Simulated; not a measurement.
# Layer-resolved density of states of In₂Se₃ quintuple layer monolayer

The density of states of In₂Se₃ quintuple layer monolayer, projected onto the atoms of each layer (PBE-D3(BJ), 12 × 12 k-points in the plane). Symbols along the top name the layers, the dashed line is the valence edge. The brightest or darkest 1 % of values share one colour.

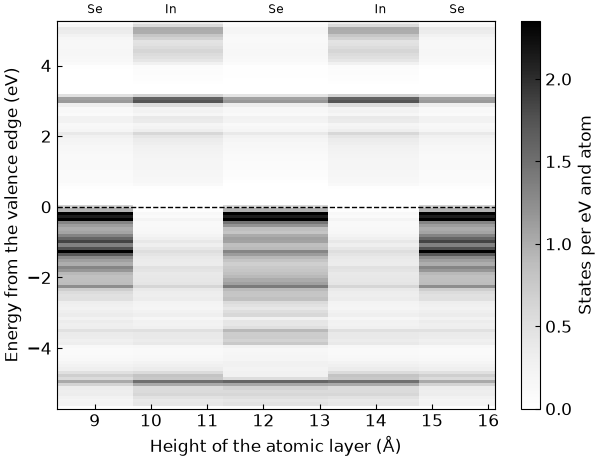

On this mesh of k-points the gap is 0.47 eV, and no layer has states in it. In the top 1 eV of the valence band the Se layers at 9.0 and 15.4 Å have the most states per atom (1.62 per eV), in the lowest 1 eV of the conduction band the In layers at 10.4 and 14.1 Å (0.15). Spin–orbit coupling is left out. Whether such a sheet can be made isn't tested here.

Unless a measurement is named, the values are calculated.

Cost of the run (SCF, bands and DOS, PBE-D3(BJ), In2Se3, 5 atoms, k-mesh 12×12×1, cutoff 420 eV): 29 s of wall time on 2 threads of Arm Neoverse V2, shared host.
